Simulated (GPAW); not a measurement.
## Co2 Os4 Co2 0001: parallel and opposed starts

Wanted: the moments of Co2 Os4 Co2 0001 and the energy of each order that was tried.

Program: GPAW 26.7.0. Level of theory: PBE; plane waves with GPAW's PAW setups, scalar-relativistic. Results are calculated unless marked as measured.

## (1) Set-up

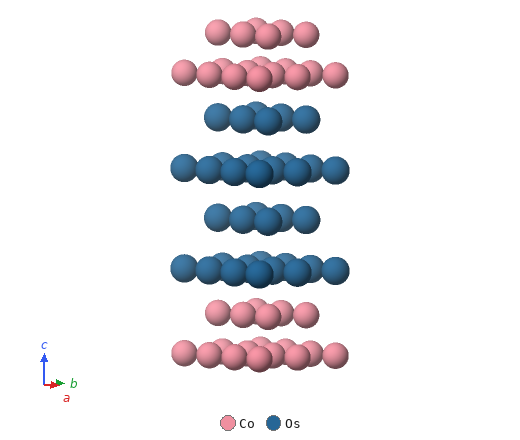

The starting structure, seen from the side, with the c axis up (cobalt pink, osmium blue). 3×2×1 cells are drawn. Some periodic images of atoms are drawn too.

The cell holds 8 atoms: 4 Co and 4 Os. Cell: a = 2.734 Å, b = 2.734 Å, c = 25.795 Å, α = 90.0°, β = 90.0°, γ = 120.0°. ideal sites on the substrate's mesh, layer spacings from atomic volumes, unrelaxed, 12 A of vacuum. Vacuum lies along c.

## (2) Run 1 (ferro ++++)

Parallel moments need no larger cell; this start tests for a ferromagnetic state only.

order1.py

```python
import json
import numpy as np
from ase import Atoms
from ase.parallel import paropen, parprint
from gpaw import GPAW

atoms = Atoms(['Co', 'Co', 'Os', 'Os', 'Os', 'Os', 'Co', 'Co'],
    cell=[[2.734, 0.0, 0.0],
         [-1.367, 2.367713, 0.0],
         [0.0, 0.0, 25.795067]],
    scaled_positions=[[0.0, 0.0, 0.232603],
         [0.333333, 0.666667, 0.299078],
         [0.0, 0.0, 0.374236],
         [0.333333, 0.666667, 0.458079],
         [0.0, 0.0, 0.541921],
         [0.333333, 0.666667, 0.625764],
         [0.0, 0.0, 0.700922],
         [0.333333, 0.666667, 0.767397]],
    pbc=True,
    magmoms=[1.8, 1.8, 0.0, 0.0, 0.0, 0.0, 1.8, 1.8])
atoms.calc = GPAW(mode={'name': 'pw', 'ecut': 450},
    xc='PBE',
    kpts={'size': (20, 20, 1), 'gamma': True},
    occupations={'name': 'fermi-dirac', 'width': 0.05},
    convergence={'density': 1e-05, 'energy': 1e-05},
    maxiter=200,
    mixer={'name': 'pulay', 'beta': 0.03, 'nmaxold': 8, 'weight': 100},
    symmetry={'tolerance': 1e-4},
    txt='order1.txt')
e = atoms.get_potential_energy(force_consistent=True)
res = {'free_energy': e, 'energy_sigma0': atoms.get_potential_energy(), 'fermi_energy': atoms.calc.get_fermi_level()}
res['moments'] = atoms.get_magnetic_moments().tolist()
res['total'] = atoms.get_magnetic_moment()
parprint('site moments (muB):', np.round(res['moments'], 3))
parprint(f"total moment: {res['total']:.3f} muB")
parprint(f'free energy: {e:.6f} eV')
atoms.calc.write('order1.gpw')
with paropen('results.json', 'w') as f:
    json.dump(res, f)
```

The run is started by

```bash
$ OMP_NUM_THREADS=1 mpirun -n 4 gpaw python order1.py > order1.log
```

Numbers of over 12 decimals in the logs are rounded to 6 here.

Log:

```text
site moments (muB): [ 1.867  1.412 -0.029  0.004  0.004 -0.029  1.412  1.867]
total moment: 6.398 muB
free energy: -74.317163 eV

--- order1.txt ---
Input parameters:
  mode=PW(ecut=450),
  convergence={'density': 1e-05, 'energy': 1e-05},
  kpts=MonkhorstPack(size=(20, 20, 1), gamma=True),
  maxiter=200,
  mixer=Pulay(name='pulay', nmaxold=8, beta=0.03, weight=100, sigma=0.015, g_ss=None),
  occupations=Occupations(name='fermi-dirac', width=0.05),
  symmetry=Symmetry(tolerance=0.0001),
  xc=XC(name='PBE')

Diagonalizing LCAO Hamiltonian
Converting LCAO to pw mode

        Co

       Co
        Os

       Os
        Os

       Os
        Co

       Co

Atoms  # Å, Bohr magnetons
|   | symbol |         x |        y |         z |    initial magnetic moments |
|---|--------|-----------|----------|-----------|-----------------------------|
| 0 |     Co |  0.000000 | 0.000000 |  6.000010 | ( 0.0000,  0.0000,  1.8000) |
| 1 |     Co | -0.000001 | 1.578476 |  7.714737 | ( 0.0000,  0.0000,  1.8000) |
| 2 |     Os |  0.000000 | 0.000000 |  9.653443 | ( 0.0000,  0.0000,  0.0000) |
| 3 |     Os | -0.000001 | 1.578476 | 11.816178 | ( 0.0000,  0.0000,  0.0000) |
| 4 |     Os |  0.000000 | 0.000000 | 13.978889 | ( 0.0000,  0.0000,  0.0000) |
| 5 |     Os | -0.000001 | 1.578476 | 16.141624 | ( 0.0000,  0.0000,  0.0000) |
| 6 |     Co |  0.000000 | 0.000000 | 18.080330 | ( 0.0000,  0.0000,  1.8000) |
| 7 |     Co | -0.000001 | 1.578476 | 19.795057 | ( 0.0000,  0.0000,  1.8000) |

Unit cell  # Å
| periodic |         x |        y |         z |   lengths |     angles |
|----------|-----------|----------|-----------|-----------|------------|
|      yes |  2.734000 | 0.000000 |  0.000000 |  2.734000 |  90.000000 |
|      yes | -1.367000 | 2.367713 |  0.000000 |  2.734000 |  90.000000 |
|      yes |  0.000000 | 0.000000 | 25.795067 | 25.795067 | 120.000005 |

Number of symmetries: 6

BZ-sampling:
  Number of BZ points: 400
  Number of IBZ points: 44

  Monkhorst-Pack size: [20, 20, 1]
  Monkhorst-Pack shift: [0.025, 0.025, 0.0]

K-points  # in reciprocal-cell coordinates
|     |                                coordinates |     weight |
|-----|--------------------------------------------|------------|
|   0 | ( -0.00000000,  -0.00000000,   0.00000000) | 0.00250000 |
|   1 | (  0.05000000,  -0.00000000,   0.00000000) | 0.01500000 |
|   2 | (  0.10000000,  -0.05000000,   0.00000000) | 0.01500000 |
|   3 | (  0.10000000,  -0.00000000,   0.00000000) | 0.01500000 |
|   4 | (  0.15000000,  -0.05000000,   0.00000000) | 0.03000000 |
|   5 | (  0.15000000,  -0.00000000,   0.00000000) | 0.01500000 |
|   6 | (  0.20000000,  -0.10000000,   0.00000000) | 0.01500000 |
|   7 | (  0.20000000,  -0.05000000,   0.00000000) | 0.03000000 |
|   8 | (  0.20000000,  -0.00000000,   0.00000000) | 0.01500000 |
|   9 | (  0.25000000,  -0.10000000,   0.00000000) | 0.03000000 |
| ... |                                            |            |
|  43 | (  0.50000000,   0.50000000,   0.00000000) | 0.00750000 |

Plane wave coefficients: 3665
Cutoff: 450.000000 eV

Spin-components: 2 (collinear spins)
Bands:           64
Projectors:      48
Spin-degeneracy: 1
Datatype:        complex128

Parallelization:
  kpt:    4
  domain: 1
  band:   1

Density:
  Valence electrons: 92.0
  Components: 2
  Grid points: [ 14  14 128]
  Charge: 0.0  # |e|

Potential:
  Grid points: [ 14  14 128]

species:
  Co:
    name:    Cobalt
    Z:       27.0
    valence: 9
    core:    18
    charge:  0.0  # [|e|]
    compensation charges:
      type: gauss
      rc: 0.32  # [Å]
      lmax: 2
    cutoffs:
      filter: 1.87  # [Å]
      core: 2.55  # [Å]
    projectors
    | kind |    occ | energy [eV] | rcut [Å] |
    |------|--------|-------------|----------|
    |   4s |  2.000 |      -5.469 |    1.005 |
    |   4p |  0.000 |      -1.277 |    1.058 |
    |   3d |  7.000 |      -8.205 |    1.005 |
    |    s |        |      21.742 |    1.005 |
    |    p |        |      25.934 |    1.058 |
    |    d |        |      19.007 |    1.005 |

    Using partial waves for Co as LCAO basis

  Os:
    name:    Osmium
    Z:       76.0
    valence: 14
    core:    62
    charge:  0.0  # [|e|]
    compensation charges:
      type: gauss
      rc: 0.39  # [Å]
      lmax: 2
    cutoffs:
      filter: 2.36  # [Å]
      core: 2.55  # [Å]
    projectors
    | kind |    occ | energy [eV] | rcut [Å] |
    |------|--------|-------------|----------|
    |   6s |  2.000 |      -6.125 |    1.349 |
    |   5p |  6.000 |     -50.878 |    1.397 |
    |   6p |  0.000 |      -1.276 |    1.397 |
    |   5d |  6.000 |      -6.274 |    1.244 |
    |    s |        |      21.086 |    1.349 |
    |    d |        |      20.938 |    1.244 |

    Using partial waves for Os as LCAO basis

Reference energy: -2027306.667777  # eV

eigensolver:
  PPCG
  Converge bands: occupied
  niter=2

density mixing:
  Pulay-Mixer
  Linear mixing parameters: 0.03
  Old densities: 8
  Fourier metric: weight=100, sigma=0.015

occupation numbers:
  Fermi-Dirac:
    width: 0.0500  # eV

poisson solver:
  ecut: 3600.000000  # eV

xc functional:
  name: PBE with 2 nearest neighbor stencil

convergence criteria:
- Maximum integral of absolute [dens]ity change: 1e-05 electrons / valence electron
- Maximum [total energy] change in last 3 cyles: 1e-05 eV / valence electron
- Maximum integral of absolute [eigenst]ate change: 4e-08 eV^2 / valence electron
maximum number of iterations: 200

SCF iterations
|iter     |      energy | eigst |  dens |  magmom |
|---------|-------------|-------|-------|---------|
|iter:   1|       0s |  -82.689113 | +0.44 |       |  +7.2074|
|iter:   2|       9s | -106.162535 | -0.01 | -0.71 |  +7.0509|
|iter:   3|      16s |  -75.835238 | -0.68 | -0.57 |  +7.0335|
|iter:   4|      24s |  -75.479732 | -2.06 | -1.09 |  +7.0023|
|iter:   5|      31s |  -74.799835 | -1.84 | -1.14 |  +6.9004|
|iter:   6|      38s |  -74.601078 | -2.49 | -1.24 |  +6.8724|
|iter:   7|      46s |  -74.259547 | -1.74 | -1.29 |  +6.7544|
|iter:   8|      53s |  -74.194567 | -2.54 | -1.40 |  +6.7229|
|iter:   9|      61s |  -74.173388 | -3.23 | -1.47 |  +6.6987|
|iter:  10|      68s |  -74.151046 | -2.20 | -1.51 |  +6.5833|
[... 30 iterations left out ...]
|iter:  41|     305s |  -74.290439c| -7.66c| -4.38 |  +6.3977|
|iter:  42|     308s |  -74.290438c| -8.16c| -4.38 |  +6.3976|
|iter:  43|     312s |  -74.290438c| -8.21c| -4.39 |  +6.3977|
|iter:  44|     315s |  -74.290439c| -7.57c| -4.45 |  +6.3980|
|iter:  45|     319s |  -74.290439c| -7.86c| -4.60 |  +6.3981|
|iter:  46|     322s |  -74.290439c| -7.72c| -4.64 |  +6.3981|
|iter:  47|     326s |  -74.290438c| -7.85c| -4.78 |  +6.3981|
|iter:  48|     329s |  -74.290438c| -8.01c| -4.90 |  +6.3981|
|iter:  49|     333s |  -74.290438c| -8.25c| -4.99 |  +6.3981|
|iter:  50|     336s |  -74.290438c| -8.31c| -5.07c|  +6.3981|

Converged in 50 steps
Energy contributions relative to reference atoms: (reference = -2027306.667777)

Energy contributions:
  Kinetic:          50.315206
  Coulomb:         -47.602223
  Zero:              0.147684
  External:          0.000000
  Xc:              -77.124381
  Entropy:          -0.053449
  Spinorbit:         0.000000
  ----------------------------
  Free energy:     -74.317163
  Extrapolated:    -74.290438

dipole moment: (-28.617577, -23.074151, -0.000048)  # |e|*Ang

Total magnetic moment: (0.000000, 0.000000, 6.398135)

Local magnetic moments
|        x |        y |         z |
|----------|----------|-----------|
| 0.000000 | 0.000000 |  1.866696 |  # Co   0
| 0.000000 | 0.000000 |  1.412291 |  # Co   1
| 0.000000 | 0.000000 | -0.029278 |  # Os   2
| 0.000000 | 0.000000 |  0.003983 |  # Os   3
| 0.000000 | 0.000000 |  0.003983 |  # Os   4
| 0.000000 | 0.000000 | -0.029278 |  # Os   5
| 0.000000 | 0.000000 |  1.412295 |  # Co   6
| 0.000000 | 0.000000 |  1.866697 |  # Co   7

Fermi level: 6.361
Eigenvalues  # (at kpt = [-0.000, -0.000, 0.000])
| band index |      eig [eV] | occ [0-1] |      eig [eV] | occ [0-1] |
|------------|---------------|-----------|---------------|-----------|
|          0 |       -40.221 |     1.000 |       -40.220 |     1.000 |
|        ... |               |           |               |           |
|         42 |         4.497 |     1.000 |         5.704 |     1.000 |
|         43 |         4.497 |     1.000 |         6.110 |     0.993 |
|         44 |         4.615 |     1.000 |         6.110 |     0.993 |
|         45 |         4.615 |     1.000 |         6.147 |     0.986 |
|         46 |         5.267 |     1.000 |         6.149 |     0.986 |
|         47 |         5.318 |     1.000 |         6.474 |     0.094 |
|         48 |         5.318 |     1.000 |         6.474 |     0.094 |
|         49 |         5.491 |     1.000 |         6.985 |     0.000 |
|         50 |         5.491 |     1.000 |         6.985 |     0.000 |
|         51 |         5.889 |     1.000 |         7.163 |     0.000 |
|         52 |         5.889 |     1.000 |         7.164 |     0.000 |
|         53 |         6.870 |     0.000 |         7.324 |     0.000 |
|         54 |         6.870 |     0.000 |         7.324 |     0.000 |
|         55 |         7.235 |     0.000 |         7.394 |     0.000 |
|         56 |         7.505 |     0.000 |         7.632 |     0.000 |
|         57 |         7.706 |     0.000 |         7.851 |     0.000 |
|        ... |               |           |               |           |
|         63 |        13.112 |     0.000 |        13.234 |     0.000 |

No gap
No difference between direct/indirect transitions
```

It took 5.9 min on 4 MPI ranks of Intel Xeon at 2.70GHz, shared host; peak memory 1.3 GiB; 24 min of CPU time.

Spin moment in the augmentation sphere by atom:

```tsv
atom	spin moment in the augmentation sphere (μB)
Co1	1.87
Co2	1.41
Os3	-0.03
Os4	0.00
Os5	0.00
Os6	-0.03
Co7	1.41
Co8	1.87
```

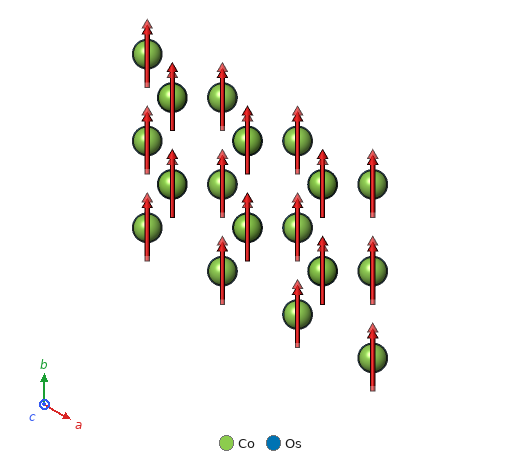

Spin moment in the augmentation sphere as arrows, the longest 1.87 μB. Up and down stand for the sign. Arrows give size and sign along the axis of quantisation, drawn up and down the page. 3×2×1 cells are drawn. Some periodic images of atoms are drawn too.

This step gave:

| Property | Result |
| --- | --- |
| magnetization | 6.398 μB |
| final state | ferromagnetic |

After 50 cycles the largest moment stands at 1.87 μB.

(Continued in part 2 of 2.)

[Logs and program files are shortened in this print: banners, set-up blocks, solver, clock and traceback lines can be left out without a mark of their own.]

[Logs are printed without paths, hosts, clocks, repeated set-up lines and the standing remarks that a program may print on its own settings, such as how far it seeks lower states.]

[Hosts, paths, dates, database ids (printed as entryN), source tags and the programs' standing remarks are cut or masked in the printed files.]

[Where a cell is said to come from a database of computed structures, the database is the Materials Project.]
